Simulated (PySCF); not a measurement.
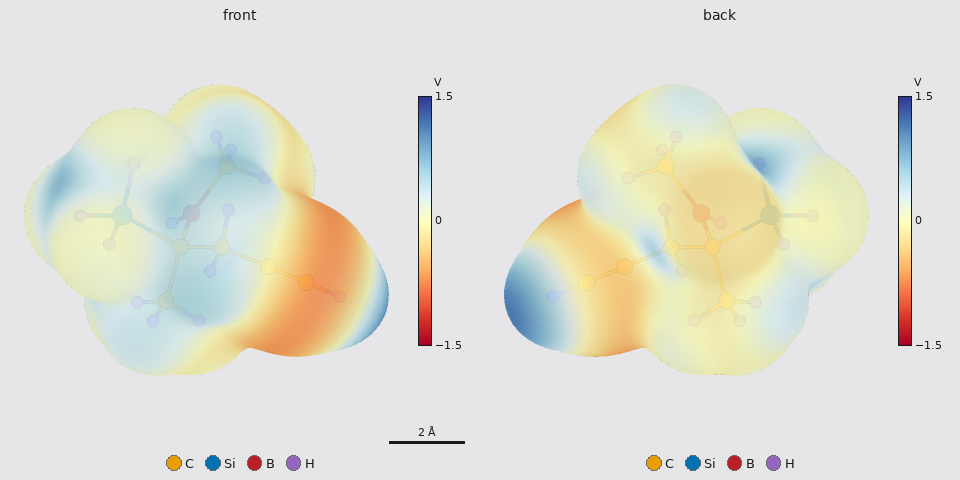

C$_{6}$H$_{13}$BSi. The molecular electrostatic potential painted on the density surface at 0.001 e/bohr³, seen from the front and from behind; the colour scale runs from red (negative) to blue (positive).

Geometry: GFN2-xTB.

Level of theory: PySCF, PBE0/pcSseg-1, SCF density, gas phase, non-relativistic.

The calculation's input:

```
{"job": {"kind": "nmr", "xc": "PBE0", "basis": "pcSseg-1"}, "charge": 0, "multiplicity": 1}
C      1.367610     2.555447     1.221072
C      1.045377     1.402740     1.214225
C      0.652140     0.009642     1.171353
C      0.245803    -0.407393    -0.257206
C      1.500889    -0.406223    -1.139751
Si    -0.409503    -2.222994    -0.167105
B     -0.963270     0.372438    -0.864973
C     -2.086294     1.023034     0.024616
H      1.649045     3.565781     1.239468
H      1.493277    -0.600926     1.518353
H     -0.177021    -0.136658     1.868719
H      1.261649    -0.692895    -2.161274
H      1.936465     0.592513    -1.161552
H      2.258854    -1.093163    -0.760505
H     -1.583086    -2.307246     0.705925
H     -0.740146    -2.727021    -1.499270
H      0.671060    -3.033820     0.407067
H     -1.049201     0.452171    -2.033958
H     -2.204999     0.569765     1.006392
H     -3.061289     1.035860    -0.458809
H     -1.816280     2.065891     0.199298
```

Command:

```sh
OMP_NUM_THREADS=1 python probes_run.py task.json out
```

### Which sites attract a positive test charge, and which a negative one?

A positive charge is drawn to the negative regions and a negative charge to the positive ones. The most negative region (about −0.7 V, or −16 kcal/mol for a unit charge) lies over C1 and C2, the most positive (about +1.1 V, or +25 kcal/mol for a unit charge) over H9.

### What dipole moment does the calculation give?

Its dipole moment is 0.29 D.

Time and hardware: the PBE0/pcSseg-1 NMR shielding run behind this (21 atoms in its input) took 91 s (wall time) on one thread of Arm Neoverse N1, with a peak memory of 1 GiB. The host was shared with other jobs.
